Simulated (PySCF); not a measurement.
Excited-state calculation of C$_{7}$H$_{10}$O

C$_{7}$H$_{10}$O (4,4-dimethyl-1-pentyne-3-one), SMILES C#CC(=O)C(C)(C)C, computed with TDDFT BLYP/def2-SVPD, vertical, gas phase, core orbitals frozen in the response (PySCF 2.14.0).

The geometry comes from this level: GFN2-xTB. It belongs to a series of runs on one base structure; here: BLYP/def2-SVPD; 6 states.

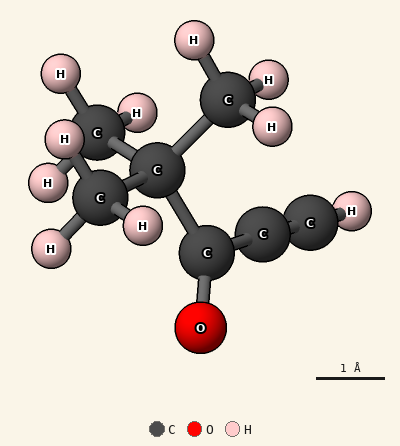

*The input geometry (ball-and-stick view, seen at a tilt).*

Bond lengths as drawn: C–C 1.20 to 1.53 Å, C–H 1.05 to 1.09 Å and C–O 1.21 Å.

Input file:
```
{"job": {"kind": "uv", "xc": "BLYP", "basis": "def2-SVPD", "nstates": 6, "ntriplets": 5, "tda": false}, "charge": 0, "multiplicity": 1}
C      2.887225     0.819558    -0.955319
C      1.981798     0.652700    -0.183924
C      0.936118     0.477133     0.793271
O      1.097111     0.754856     1.956202
C     -0.361156    -0.083499     0.214583
C     -0.058037    -1.448088    -0.415007
C     -0.869627     0.886498    -0.858186
C     -1.392401    -0.229714     1.331746
H      3.667966     0.958463    -1.644766
H     -0.969791    -1.872926    -0.829438
H      0.334013    -2.135430     0.331945
H      0.674018    -1.351907    -1.213997
H     -1.799494     0.512589    -1.281406
H     -0.142007     0.992891    -1.659972
H     -1.057314     1.868454    -0.428344
H     -1.022731    -0.901058     2.103408
H     -1.591821     0.734989     1.792834
H     -2.322628    -0.629190     0.934713
```

The first line tells a small driver script what to run in PySCF; the rest is the geometry in Å.

Hardware: 1 CPU thread, shared host.

Launch command:
```bash
OMP_NUM_THREADS=1 python <driver script> task.json out
```

Log:
```
coarse grid: 14888 points
cycle   1  E = -347.2005403148  dE =  8.020e-01  |g| = 1.000e+00  |ddm| = 2.471e+01
cycle   2  E = -345.9426122290  dE =  1.258e+00  |g| = 2.523e+00  |ddm| = 8.535e+00
cycle   3  E = -347.3194968136  dE = -1.377e+00  |g| = 6.361e-01  |ddm| = 5.418e+00
cycle   4  E = -347.4200633048  dE = -1.006e-01  |g| = 1.810e-01  |ddm| = 1.804e+00
cycle   5  E = -347.4148318752  dE =  5.231e-03  |g| = 2.288e-01  |ddm| = 6.432e-01
cycle   6  E = -347.4279252889  dE = -1.309e-02  |g| = 3.595e-02  |ddm| = 3.673e-01
cycle   7  E = -347.4282696045  dE = -3.443e-04  |g| = 9.475e-03  |ddm| = 1.011e-01
cycle   8  E = -347.4282920581  dE = -2.245e-05  |g| = 2.278e-03  |ddm| = 3.178e-02
cycle   9  E = -347.4282931584  dE = -1.100e-06  |g| = 8.885e-04  |ddm| = 8.353e-03
final grid: 143384 points
cycle  10  E = -347.5215138046  dE = -9.349e-05  |g| = 1.157e-02  |ddm| = 8.107e-01
cycle  11  E = -347.5214004304  dE =  1.134e-04  |g| = 2.512e-02  |ddm| = 9.600e-02
cycle  12  E = -347.5215363579  dE = -1.359e-04  |g| = 7.337e-03  |ddm| = 4.877e-02
cycle  13  E = -347.5215475748  dE = -1.122e-05  |g| = 7.816e-04  |ddm| = 1.263e-02
cycle  14  E = -347.5215476889  dE = -1.140e-07  |g| = 4.734e-04  |ddm| = 3.716e-03
cycle  15  E = -347.5215477329  dE = -4.404e-08  |g| = 2.583e-04  |ddm| = 1.170e-03
cycle  16  E = -347.5215477501  dE = -1.722e-08  |g| = 3.227e-05  |ddm| = 4.858e-04
cycle  17  E = -347.5215477503  dE = -2.200e-10  |g| = 1.138e-05  |ddm| = 1.247e-04
```

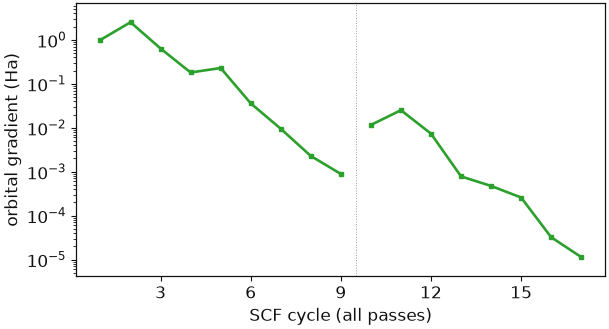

*Convergence of the self-consistent field: orbital gradient against the SCF cycle. The dotted line marks the change from a coarse to the final integration grid.*

The first 9 cycles use a coarse grid, the final grid takes over at cycle 10, and the field converges after 17 cycles in all.

```
converged SCF energy = -347.5215477503

Static polarisability (au): isotropic 87.634, principal 72.352 82.914 107.637

Singlet excitations
state   eV       nm        f      main configurations
  1   3.5275    351.5   0.00049   H->L 1.00
  2   4.6515    266.5   0.00003   H-1->L 1.00
  3   5.4696    226.7   0.06283   H-2->L 0.60, H->L+1 0.25, H-4->L 0.08
  4   5.5058    225.2   0.00024   H-3->L 1.00
  5   5.6436    219.7   0.01372   H-4->L 0.74, H->L+1 0.24
  6   5.8178    213.1   0.03065   H->L+1 0.40, H->L+2 0.22, H-2->L 0.17

Triplet excitations (Tamm-Dancoff, eV): 3.0419 4.1550 4.3821 5.4009 5.4253
```

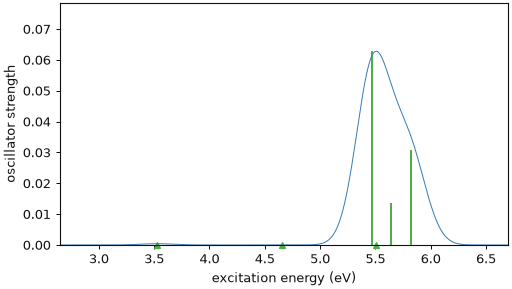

*Computed excitations as sticks (degenerate states added up, dark ones marked on the axis), with a Gaussian envelope of 0.35 eV full width at half maximum, scaled to the tallest.*

Of the 6 states the lowest lies at 3.53 eV (f = 0.000); the strongest line is at 5.47 eV, or 227 nm (f = 0.063).

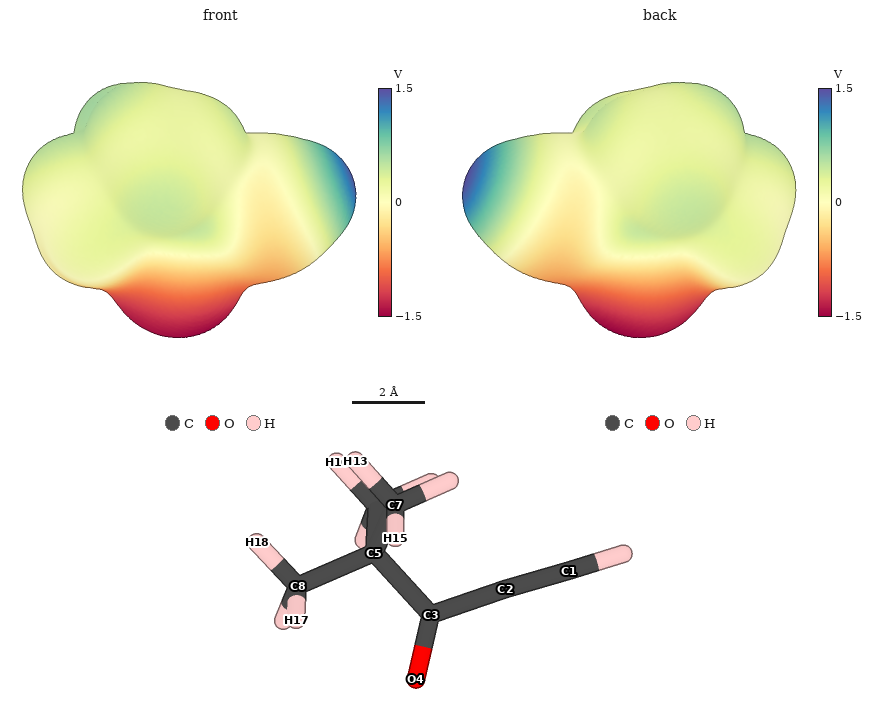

*The electrostatic potential painted on the density surface at 0.001 e/bohr³, seen face on and from behind; red is negative and blue positive. The bare structure is drawn below in the same view.*

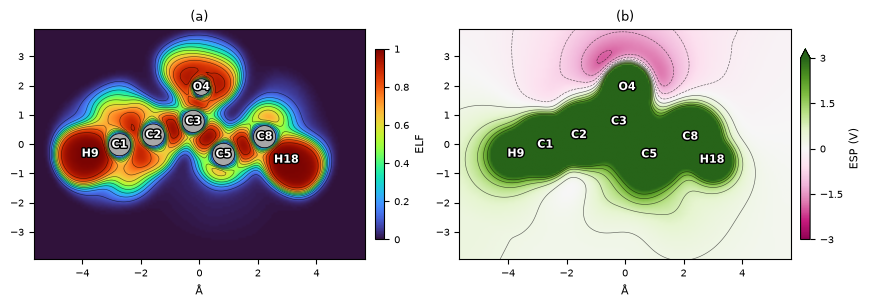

*(a) ELF; (b) molecular electrostatic potential on the plane of atoms C2, C3 and C5. Grey discs, where drawn, cover atomic cores.*

C–C (1.20 Å): the ELF peaks at about 0.85 between the atoms (a double or triple bond). C–O (1.21 Å): the ELF peaks at about 0.90 between the atoms (a double or triple bond).

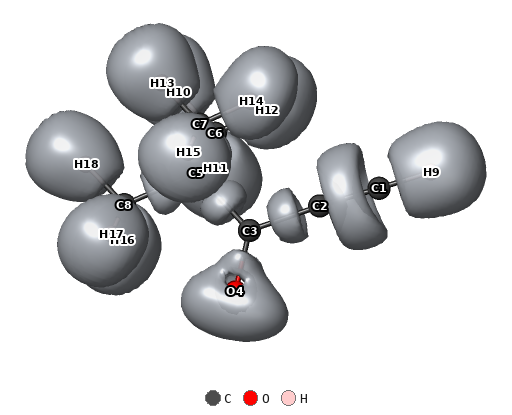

*Isosurface of the electron localisation function at 0.75 (grey), seen face on. Core shells and regions of very low density are left out.*

Values along the shortest contacts: C–C (1.20 Å): the ELF peaks at about 0.85 between the atoms (a multiple bond by its length, whose ELF region spreads away from the axis). C–O (1.21 Å): the ELF peaks at about 0.90 between the atoms (a double or triple bond).

Key numbers:

```tsv
quantity	value
outcome	converged
total energy	−347.521548 hartree
HOMO	−5.98 eV
LUMO	−2.64 eV
dipole moment	2.99 D
mean polarisability	87.63 a.u.
lowest singlet excitation	3.53 eV
wall time	1.9 min
peak memory	0.83 GiB
```

Settings chosen away from the usual ones: BLYP/def2-SVPD; 6 states.

Hardware: one thread of Intel Xeon at 2.7 GHz. The machine was shared with other jobs.
